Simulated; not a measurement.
# Sr on Ag(111): change of the work function, part 2 of 4

Aim: the work function of Ag(111) at several coverages of Sr (fcc site), and the dipole that each adsorbate carries.

Plane-wave DFT, PBE, built-in PAW (the session's first sound run).

So far, work function, upper face (eV): step 2 (the clean slab) 4.47.

### Step 3. Adsorbate added, k-mesh 4×4×1, coverage 0.111 ML

System of this step: Sr/Ag(111). The cell holds 37 atoms: 36 Ag and 1 Sr. Its edges and angles: a = 8.676 Å, b = 8.676 Å, c = 28.317 Å, α = 90.0°, β = 90.0°, γ = 60.0°. Vacuum lies along c.

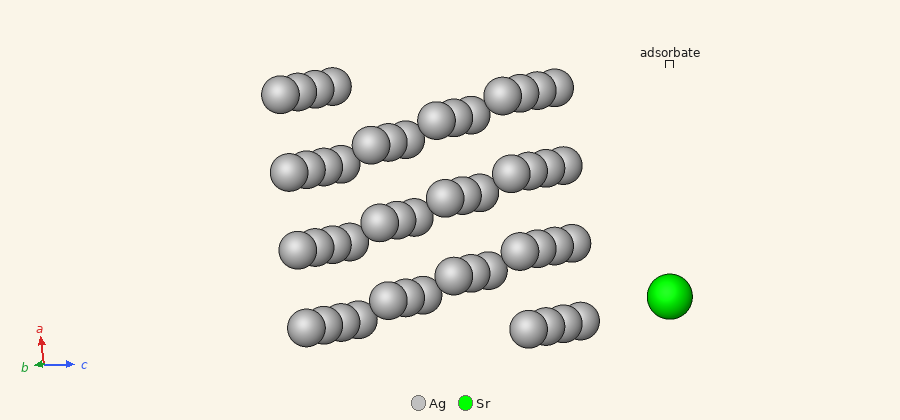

The cell of this step (silver light grey, strontium green). Some periodic images of atoms are drawn too.

The clean slab as it ended is repeated in the plane and the adsorbate is set on one face; the cell's size fixes the coverage, and the k-mesh shrinks with it to keep the sampling density about even. Adsorbate and upper layers relax, since the dipole depends on the height.

input.yaml reads:

```yaml
crystal:
  lattice:
    - [8.6762002052, 1.0e-10, 0.0]
    - [4.3381001025, 7.5138097861, 0.0]
    - [0.0, 0.0, 28.316694211]
  atoms:
    - { symbol: Ag, position: [0.0, 0.0, 0.3178337108] }
    - { symbol: Ag, position: [0.1111111111, 0.1111111111, 0.4012248929] }
    - { symbol: Ag, position: [0.2222222222, 0.2222222222, 0.4855808001] }
    - { symbol: Ag, position: [0.0, 0.0, 0.5707319201] }
    - { symbol: Ag, position: [0.0, 0.3333333333, 0.3178337108] }
    - { symbol: Ag, position: [0.1111111111, 0.4444444444, 0.4012248929] }
    - { symbol: Ag, position: [0.2222222222, 0.5555555556, 0.4855808001] }
    - { symbol: Ag, position: [0.0, 0.3333333333, 0.5707319201] }
    - { symbol: Ag, position: [0.0, 0.6666666667, 0.3178337108] }
    - { symbol: Ag, position: [0.1111111111, 0.7777777778, 0.4012248929] }
    - { symbol: Ag, position: [0.2222222222, 0.8888888889, 0.4855808001] }
    - { symbol: Ag, position: [0.0, 0.6666666667, 0.5707319201] }
    - { symbol: Ag, position: [0.3333333333, 0.0, 0.3178337108] }
    - { symbol: Ag, position: [0.4444444444, 0.1111111111, 0.4012248929] }
    - { symbol: Ag, position: [0.5555555556, 0.2222222222, 0.4855808001] }
    - { symbol: Ag, position: [0.3333333333, 0.0, 0.5707319201] }
    - { symbol: Ag, position: [0.3333333333, 0.3333333333, 0.3178337108] }
    - { symbol: Ag, position: [0.4444444444, 0.4444444444, 0.4012248929] }
    - { symbol: Ag, position: [0.5555555556, 0.5555555556, 0.4855808001] }
    - { symbol: Ag, position: [0.3333333333, 0.3333333333, 0.5707319201] }
    - { symbol: Ag, position: [0.3333333333, 0.6666666667, 0.3178337108] }
    - { symbol: Ag, position: [0.4444444444, 0.7777777778, 0.4012248929] }
    - { symbol: Ag, position: [0.5555555556, 0.8888888889, 0.4855808001] }
    - { symbol: Ag, position: [0.3333333333, 0.6666666667, 0.5707319201] }
    - { symbol: Ag, position: [0.6666666667, 0.0, 0.3178337108] }
    - { symbol: Ag, position: [0.7777777778, 0.1111111111, 0.4012248929] }
    - { symbol: Ag, position: [0.8888888889, 0.2222222222, 0.4855808001] }
    - { symbol: Ag, position: [0.6666666667, 0.0, 0.5707319201] }
    - { symbol: Ag, position: [0.6666666667, 0.3333333333, 0.3178337108] }
    - { symbol: Ag, position: [0.7777777778, 0.4444444444, 0.4012248929] }
    - { symbol: Ag, position: [0.8888888889, 0.5555555556, 0.4855808001] }
    - { symbol: Ag, position: [0.6666666667, 0.3333333333, 0.5707319201] }
    - { symbol: Ag, position: [0.6666666667, 0.6666666667, 0.3178337108] }
    - { symbol: Ag, position: [0.7777777778, 0.7777777778, 0.4012248929] }
    - { symbol: Ag, position: [0.8888888889, 0.8888888889, 0.4855808001] }
    - { symbol: Ag, position: [0.6666666667, 0.6666666667, 0.5707319201] }
    - { symbol: Sr, position: [0.1111111111, 0.1111111111, 0.6821662892] }
kpoints:
  mp_grid: { grid: [4, 4, 1] }
hamiltonian:
  xc: pbe
scf:
  occupations: { method: fermi_dirac, width: 0.1 }
  convergence: { dr2_threshold: 1.0e-08 }
efield:
  axis: 3
  dipole_correction: true
  ramp_position: 0.97
  ramp_width: 0.06
relax:
  f_tol: 0.02
  max_steps: 60
  constraints:
    - { sites: [0, 1, 4, 5, 8, 9, 12, 13, 16, 17, 20, 21, 24, 25, 28, 29, 32, 33] }
output:
  bader: true
  write_potential: true
  write_density: true
  volumetric_format: npy
```

Run with:

```bash
$ dft run input.yaml --threads 4 --pin off --max-ram 12288MiB --backend cpu --events-out ev --progress --plain --runs-dir out
```

Numbers of over 12 decimals in the logs are rounded to 6 here.

Output:

```text
[...]
Crystal: 37 atoms, lattice volume = 1846.003 Å³
Basis set: ecut = 420 eV, 36161 PW (Γ), exchange–correlation on 120×120×384 points (8 copies of the dense FFT grid, shifted against one another)
Bands: 417, of which v1, the nominal top of the filled ones, is band 347 counted from 1 (346 counted from 0)
Symmetry: 6 space group operations
[...]
k-points: 4 of 16 (time reversal used)
[...]
SCF iter   1: F=—  HF=-276798.328489 eV  |F-HF|=—  |Δ(HF+E_count)|=         —  Δρ=2.54e-3  dr2=5.58e0  ethr=1.77e-3  p=0.962 e·Å  D=9.43e-2 V/Å  ΔV_dip=-2.67 eV  dr2_dipole=4.41e0  V_vac-E_F(+/−)=1.88/4.54 eV  ⟨swp⟩=9.0  Hψ=7033  notcnv=0  defer=79
[...]
SCF iter  11: F=-276798.097770 eV  HF=-276798.097770 eV  |F-HF|=1.27e-8  |Δ(HF+E_count)|=   3.37e-8  Δρ=5.50e-7  dr2=8.83e-9  ethr=1.44e-12  p=0.655 e·Å  D=6.42e-2 V/Å  ΔV_dip=-1.82 eV  dr2_dipole=4.88e-11  V_vac-E_F(+/−)=2.62/4.44 eV  ⟨swp⟩=8.0  Hψ=11920  notcnv=0
SCF 1 converged in 11 iterations: F = -276798.097770 eV  dr2 = 8.83e-9
[...]
relax step   1: F+E_penalty+E_count = -276798.09777038 eV  Δ(F+E_penalty+E_count) = +0.000e0 eV  max|allowed force component| = 1.004e0 eV/Å  Δτ_max = 0.0000 Å  (11 SCF iters, accepted)
[...]
SCF iter  10: F=-276798.272181 eV  HF=-276798.272181 eV  |F-HF|=4.66e-9  |Δ(HF+E_count)|=   1.78e-8  Δρ=3.58e-7  dr2=5.75e-9  ethr=1.44e-12  p=0.686 e·Å  D=6.72e-2 V/Å  ΔV_dip=-1.90 eV  dr2_dipole=1.05e-10  V_vac-E_F(+/−)=2.53/4.44 eV  ⟨swp⟩=10.0  Hψ=10765  notcnv=0
SCF 2 converged in 10 iterations: F = -276798.272181 eV  dr2 = 5.75e-9
[...]
relax step   2: F+E_penalty+E_count = -276798.27218097 eV  Δ(F+E_penalty+E_count) = -1.744e-1 eV  max|allowed force component| = 9.243e-1 eV/Å  Δτ_max = 0.1939 Å  (10 SCF iters, accepted)
SCF iter   1: F=—  HF=-276798.449394 eV  |F-HF|=—  |Δ(HF+E_count)|=         —  Δρ=1.06e-3  dr2=4.78e-2  ethr=5.63e-5  p=0.686 e·Å  D=6.72e-2 V/Å  ΔV_dip=-1.90 eV  dr2_dipole=3.46e-6  V_vac-E_F(+/−)=2.54/4.44 eV  ⟨swp⟩=8.8  Hψ=6494  notcnv=0  defer=150
[...]
SCF iter  10: F=-276798.442158 eV  HF=-276798.442158 eV  |F-HF|=1.34e-9  |Δ(HF+E_count)|=   1.11e-9  Δρ=2.95e-7  dr2=2.33e-9  ethr=1.44e-12  p=0.727 e·Å  D=7.13e-2 V/Å  ΔV_dip=-2.02 eV  dr2_dipole=5.03e-12  V_vac-E_F(+/−)=2.41/4.43 eV  ⟨swp⟩=9.0  Hψ=9712  notcnv=0
SCF 3 converged in 10 iterations: F = -276798.442158 eV  dr2 = 2.33e-9
relax step   3: F+E_penalty+E_count = -276798.44215848 eV  Δ(F+E_penalty+E_count) = -1.700e-1 eV  max|allowed force component| = 5.480e-1 eV/Å  Δτ_max = 0.1950 Å  (10 SCF iters, accepted)
[...]
relax step   4: F+E_penalty+E_count = -276798.50842373 eV  Δ(F+E_penalty+E_count) = -6.627e-2 eV  max|allowed force component| = 8.316e-2 eV/Å  Δτ_max = 0.1948 Å  (10 SCF iters, accepted)
SCF iter   1: F=—  HF=-276798.525673 eV  |F-HF|=—  |Δ(HF+E_count)|=         —  Δρ=1.02e-3  dr2=2.22e-2  ethr=3.42e-5  p=0.752 e·Å  D=7.37e-2 V/Å  ΔV_dip=-2.09 eV  dr2_dipole=4.35e-4  V_vac-E_F(+/−)=2.33/4.42 eV  ⟨swp⟩=5.5  Hψ=4273  notcnv=0  defer=165
[...]
SCF iter  10: F=-276798.521171 eV  HF=-276798.521171 eV  |F-HF|=4.95e-9  |Δ(HF+E_count)|=   2.81e-8  Δρ=3.42e-7  dr2=3.10e-9  ethr=1.44e-12  p=0.751 e·Å  D=7.36e-2 V/Å  ΔV_dip=-2.08 eV  dr2_dipole=4.55e-10  V_vac-E_F(+/−)=2.33/4.42 eV  ⟨swp⟩=9.8  Hψ=10832  notcnv=0
SCF 5 converged in 10 iterations: F = -276798.521171 eV  dr2 = 3.10e-9
relax step   5: F+E_penalty+E_count = -276798.52117057 eV  Δ(F+E_penalty+E_count) = -1.275e-2 eV  max|allowed force component| = 1.100e-2 eV/Å  Δτ_max = 0.0730 Å  (10 SCF iters, accepted)
NSCF: frozen V_eff on 4 k-points
[...]
WARN: The output density's exchange-correlation potential varies sharply where the density is thin. Do not read a vacuum level from v_tot or v_xc, or from such a field of the output density. On a cell that repeats whose density bears no net charge and no dipole along the vacuum's axis use v_es (v_loc + v_h of the components); under efield.dipole_correction with no amplitude use v_es + v_field, which holds any externa [...]
SCF converged after 10 iterations
Free energy (F): -276798.521171 eV
[...]
Internal energy: -276798.061099 eV  (E = F + TS)
E sigma→0 (E₀):  -276798.291135 eV
Entropy (-TS):   -0.460072 eV (-12.434 meV/atom)
Fermi energy:    3.833833 eV
Dipole field:    D = 0.073583 V/Å  (p = 0.750670 e·Å, saw-weighted, corrected)
Work function:   Φ+ = 2.3315 eV   Φ− = 4.4151 eV
[...]
--- Forces (eV/Å), atoms counted from 1 ---
  atom   1  Ag    -0.00951084    -0.00549109    -0.14633258
  atom   2  Ag     0.00000000    -0.00000000     0.06797795
  atom   3  Ag     0.00731822     0.00422518    -0.00382731
  atom   4  Ag    -0.00874032    -0.00504622    -0.00534115
  atom   5  Ag    -0.00000000     0.01098217    -0.14633258
  atom   6  Ag     0.02781376     0.02360570     0.14610320
  atom   7  Ag    -0.00083710     0.00048330     0.00172714
  atom   8  Ag    -0.00000000     0.01009245    -0.00534115
  atom   9  Ag    -0.00427615     0.00246883    -0.13690975
  atom  10  Ag    -0.00653625    -0.03589027     0.14610320
  atom  11  Ag     0.00000000    -0.00845036    -0.00382731
  atom  12  Ag    -0.00952374     0.00549853     0.00130207
  atom  13  Ag     0.00951084    -0.00549109    -0.14633258
  atom  14  Ag     0.03435002     0.01228458     0.14610320
  atom  15  Ag     0.00000000    -0.00096660     0.00172714
  atom  16  Ag     0.00874032    -0.00504622    -0.00534115
  atom  17  Ag     0.00853898     0.00492998    -0.13079033
  atom  18  Ag     0.00000000     0.00000000     0.22527127
  atom  19  Ag     0.00083710     0.00048330     0.00172714
  atom  20  Ag     0.00157330     0.00090835    -0.00268372
  atom  21  Ag     0.00000000    -0.00985996    -0.13079033
  atom  22  Ag     0.00653625    -0.03589027     0.14610320
  atom  23  Ag    -0.00000974     0.00000562     0.00625343
  atom  24  Ag     0.00000000    -0.00181669    -0.00268372
  atom  25  Ag     0.00000000    -0.00493767    -0.13690975
  atom  26  Ag    -0.03435002     0.01228458     0.14610320
  atom  27  Ag    -0.00731822     0.00422518    -0.00382731
  atom  28  Ag     0.00000000    -0.01099707     0.00130207
  atom  29  Ag    -0.00853898     0.00492998    -0.13079033
  atom  30  Ag    -0.02781376     0.02360570     0.14610320
  atom  31  Ag     0.00000000    -0.00001125     0.00625343
  atom  32  Ag    -0.00157330     0.00090835    -0.00268372
  atom  33  Ag     0.00427615     0.00246883    -0.13690975
  atom  34  Ag     0.00000000     0.00000000     0.08394355
  atom  35  Ag     0.00000974     0.00000562     0.00625343
  atom  36  Ag     0.00952374     0.00549853     0.00130207
  atom  37  Sr    -0.00000000     0.00000000    -0.00398398
  max |Σ_I F_I| component: 2.14e-5 eV/Å
--- Band table (eV) ---
  k-point 0: bands = [... 343 lower, 2.2985, 3.1144, 3.1144, 3.1477, 3.2619, 3.2619, 3.3099, 3.6216, ... 66 higher]
  k-point 1: bands = [... 343 lower, 2.6710, 2.8222, 2.8770, 3.1603, 3.8632, 4.0485, 4.0562, 4.2783, ... 66 higher]
  k-point 2: bands = [... 343 lower, 3.5180, 3.5269, 3.5302, 3.8782, 4.1473, 4.1543, 4.1793, 4.1974, ... 66 higher]
  k-point 3: bands = [... 343 lower, 3.6778, 3.6983, 3.7716, 3.8735, 3.9589, 4.0380, 4.1540, 4.2766, ... 66 higher]
--- Relaxed structure (5 steps of the walk, 5 accepted, 0 SCFs on fresh bases) ---
  F+E_penalty+E_count = -276798.52117057 eV   max|allowed force component| = 1.100e-2 eV/Å
  atoms:
    - { symbol: Ag, position: [1.1111113280699718e-11, 1.1111113280699722e-11, 0.317834] }
    - { symbol: Ag, position: [0.111111, 0.111111, 0.4012248929] }
    - { symbol: Ag, position: [0.222579, 0.222579, 0.484980] }
    - { symbol: Ag, position: [-0.00200341, -0.00200341, 0.568793] }
    - { symbol: Ag, position: [1.1111112030448567e-11, 0.333333, 0.317834] }
    - { symbol: Ag, position: [0.111111, 0.444444, 0.4012248929] }
    - { symbol: Ag, position: [0.222964, 0.555185, 0.486832] }
    - { symbol: Ag, position: [-0.00200341, 0.337340, 0.568793] }
    - { symbol: Ag, position: [-2.2222168549745902e-11, 0.666667, 0.317834] }
    - { symbol: Ag, position: [0.111111, 0.777778, 0.4012248929] }
    - { symbol: Ag, position: [0.222579, 0.888176, 0.484980] }
    - { symbol: Ag, position: [0.000196806, 0.666568, 0.572045] }
    - { symbol: Ag, position: [0.333333, 1.1111113280699722e-11, 0.317834] }
    - { symbol: Ag, position: [0.444444, 0.111111, 0.4012248929] }
    - { symbol: Ag, position: [0.555185, 0.222964, 0.486832] }
    - { symbol: Ag, position: [0.337340, -0.00200341, 0.568793] }
    - { symbol: Ag, position: [0.333333, 0.333333, 0.317834] }
    - { symbol: Ag, position: [0.444444, 0.444444, 0.4012248929] }
    - { symbol: Ag, position: [0.555185, 0.555185, 0.486832] }
    - { symbol: Ag, position: [0.332374, 0.332374, 0.573448] }
    - { symbol: Ag, position: [0.333333, 0.666667, 0.317834] }
    - { symbol: Ag, position: [0.444444, 0.777778, 0.4012248929] }
    - { symbol: Ag, position: [0.556905, 0.888214, 0.485184] }
    - { symbol: Ag, position: [0.332374, 0.668585, 0.573448] }
    - { symbol: Ag, position: [0.666667, -2.2222204306928902e-11, 0.317834] }
    - { symbol: Ag, position: [0.777778, 0.111111, 0.4012248929] }
    - { symbol: Ag, position: [0.888176, 0.222579, 0.484980] }
    - { symbol: Ag, position: [0.666568, 0.000196806, 0.572045] }
    - { symbol: Ag, position: [0.666667, 0.333333, 0.317834] }
    - { symbol: Ag, position: [0.777778, 0.444444, 0.4012248929] }
    - { symbol: Ag, position: [0.888214, 0.556905, 0.485184] }
    - { symbol: Ag, position: [0.668585, 0.332374, 0.573448] }
    - { symbol: Ag, position: [0.666667, 0.666667, 0.317834] }
    - { symbol: Ag, position: [0.777778, 0.777778, 0.4012248929] }
    - { symbol: Ag, position: [0.888214, 0.888214, 0.485184] }
    - { symbol: Ag, position: [0.666568, 0.666568, 0.572045] }
    - { symbol: Sr, position: [0.111111, 0.111111, 0.658975] }
--- Bader charges: 37 sites ---
  site symbol  charge [e]  shift [e]
     0     Ag     -0.0145     0.0000
     1     Ag      0.0167     0.0000
     2     Ag      0.0021     0.0000
     3     Ag     -0.2506     0.0000
     4     Ag     -0.0145     0.0000
     5     Ag      0.0174     0.0000
     6     Ag      0.0120     0.0000
     7     Ag     -0.2506     0.0000
     8     Ag     -0.0166     0.0000
     9     Ag      0.0174     0.0000
    10     Ag      0.0021     0.0000
    11     Ag     -0.0487     0.0000
    12     Ag     -0.0145     0.0000
    13     Ag      0.0174     0.0000
    14     Ag      0.0120     0.0000
    15     Ag     -0.2506     0.0000
    16     Ag     -0.0155     0.0000
    17     Ag      0.0175     0.0000
    18     Ag      0.0120     0.0000
    19     Ag     -0.0884     0.0000
    20     Ag     -0.0155     0.0000
    21     Ag      0.0174     0.0000
    22     Ag      0.0016     0.0000
    23     Ag     -0.0884     0.0000
    24     Ag     -0.0166     0.0000
    25     Ag      0.0174     0.0000
    26     Ag      0.0021     0.0000
    27     Ag     -0.0487     0.0000
    28     Ag     -0.0155     0.0000
    29     Ag      0.0174     0.0000
    30     Ag      0.0016     0.0000
    31     Ag     -0.0884     0.0000
    32     Ag     -0.0166     0.0000
    33     Ag      0.0110     0.0000
    34     Ag      0.0016     0.0000
    35     Ag     -0.0487     0.0000
    36     Sr      1.1059     0.0000
  estimated error of the sums over rays = 2.9e-4 e
```

Elapsed: 12 min, on 4 threads of Intel Xeon Platinum 8259CL at 2.50GHz (Skylake/Cascade Lake), shared host; peak memory 8.5 GiB.

Relaxation path:

```csv
step,energy less that of the first step (eV),largest force component (eV/Å)
1,0.0000,1.0037
2,-0.1744,0.9243
3,-0.3444,0.5480
4,-0.4107,0.0832
5,-0.4234,0.0110
```

The run keeps the 6 symmetry operations that it works with, so distortions that break them were not tested.

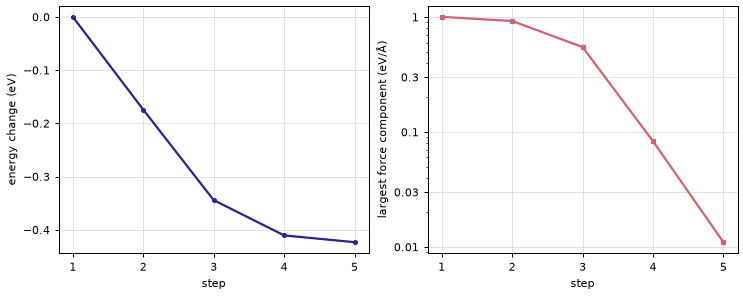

Energy and largest force along the relaxation.

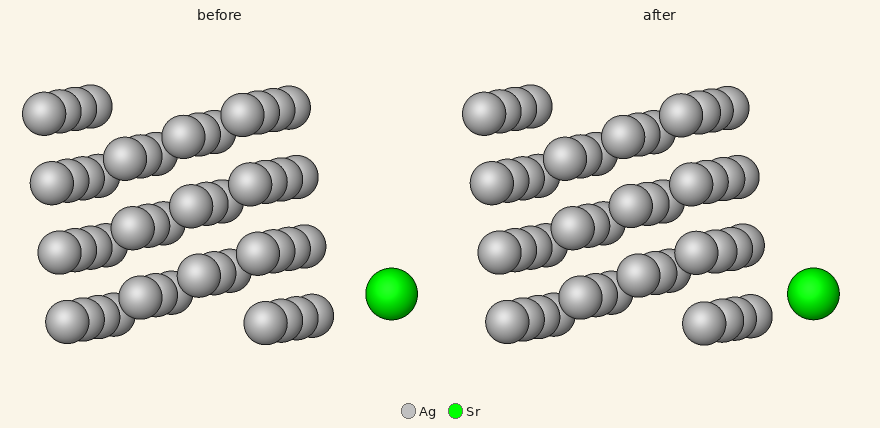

The structure before and after the relaxation, drawn at the same scale.

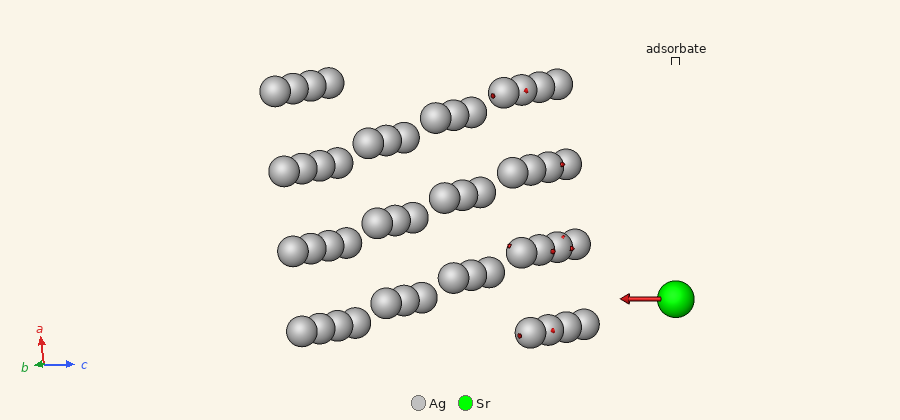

Displacements in the relaxation, exaggerated; the longest in the cell stands for 0.66 Å. Some periodic images of atoms are drawn too.

The atoms that moved most (Å):

```csv
atom,dx,dy,dz,length
Sr37,0.000,0.000,-0.657,0.657
Ag20,-0.012,-0.007,0.077,0.078
Ag24,0.000,0.014,0.077,0.078
Ag32,0.012,-0.007,0.077,0.078
Ag4,-0.026,-0.015,-0.055,0.063
Ag16,0.026,-0.015,-0.055,0.063
Ag8,0.000,0.030,-0.055,0.063
Ag12,0.001,-0.001,0.037,0.037
```

The relaxed structure:

```xyz
37
Lattice="8.6762 0.0000 0.0000 4.3381 7.5138 0.0000 0.0000 0.0000 28.3167" Properties=species:S:1:pos:R:3
Ag    0.0000    0.0000    9.0000
Ag    1.4460    0.8349   11.3614
Ag    2.8967    1.6724   13.7330
Ag   -0.0261   -0.0151   16.1063
Ag    1.4460    2.5046    9.0000
Ag    2.8921    3.3395   11.3614
Ag    4.3429    4.1716   13.7855
Ag    1.4460    2.5347   16.1063
Ag    2.8921    5.0092    9.0000
Ag    4.3381    5.8441   11.3614
Ag    5.7841    6.6736   13.7330
Ag    2.8933    5.0085   16.1984
Ag    2.8921    0.0000    9.0000
Ag    4.3381    0.8349   11.3614
Ag    5.7841    1.6753   13.7855
Ag    2.9181   -0.0151   16.1063
Ag    4.3381    2.5046    9.0000
Ag    5.7841    3.3395   11.3614
Ag    7.2253    4.1716   13.7855
Ag    4.3256    2.4974   16.2381
Ag    5.7841    5.0092    9.0000
Ag    7.2302    5.8441   11.3614
Ag    8.6850    6.6739   13.7388
Ag    5.7841    5.0236   16.2381
Ag    5.7841    0.0000    9.0000
Ag    7.2302    0.8349   11.3614
Ag    8.6716    1.6724   13.7330
Ag    5.7841    0.0015   16.1984
Ag    7.2302    2.5046    9.0000
Ag    8.6762    3.3395   11.3614
Ag   10.1222    4.1845   13.7388
Ag    7.2427    2.4974   16.2381
Ag    8.6762    5.0092    9.0000
Ag   10.1222    5.8441   11.3614
Ag   11.5595    6.6739   13.7388
Ag    8.6749    5.0085   16.1984
Sr    1.4460    0.8349   18.6600
```

This step gave:

```yaml
energy_at_zero_smearing: -276798.2911 eV
work_function_upper_face: 2.331 eV
work_function_lower_face: 4.415 eV
dipole_along_the_normal: 0.7507 e·Å
step_between_the_vacuum_levels: -2.084 eV
```

Running mean over 2.361 Å of the planar mean; the ramp of the sawtooth is left out. Electron's electrostatic potential energy less the Fermi level against z:

```csv
z (Å),electron's electrostatic potential energy less the Fermi level (eV)
4,4.41
6,4.34
8,-2.28
10,-6.06
12,-5.92
14,-5.96
16,-5.92
18,0.192
20,1.47
22,2.30
24,2.33
```

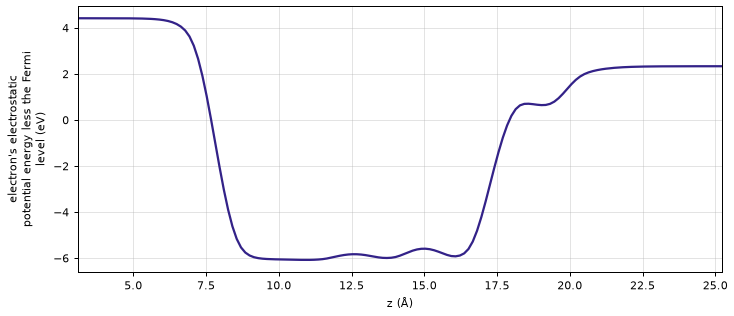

Electron's electrostatic potential energy less the Fermi level, plotted against z.

The relaxation took 5 steps and lowered the energy by 0.42 eV; the largest force on the free atoms ends at 0.011 eV/Å.

The covered face has 2.33 eV, -2.14 eV against the clean one; the bare back face has moved by -0.03 eV, a measure of how thin the slab is.

[end of part 2 of 4]

[Logs are printed without paths, hosts, clocks, repeated set-up lines and the standing remarks that a program may print on its own settings, such as how far it seeks lower states.]

[Hosts, paths, dates, database ids (printed as entryN), source tags and the programs' standing remarks are cut or masked in the printed files.]

[Maps of the electrostatic potential energy from the program leave out the sawtooth potential of an applied field or a dipole correction, so their vacuum need not be flat; planar profiles and work functions include it.]
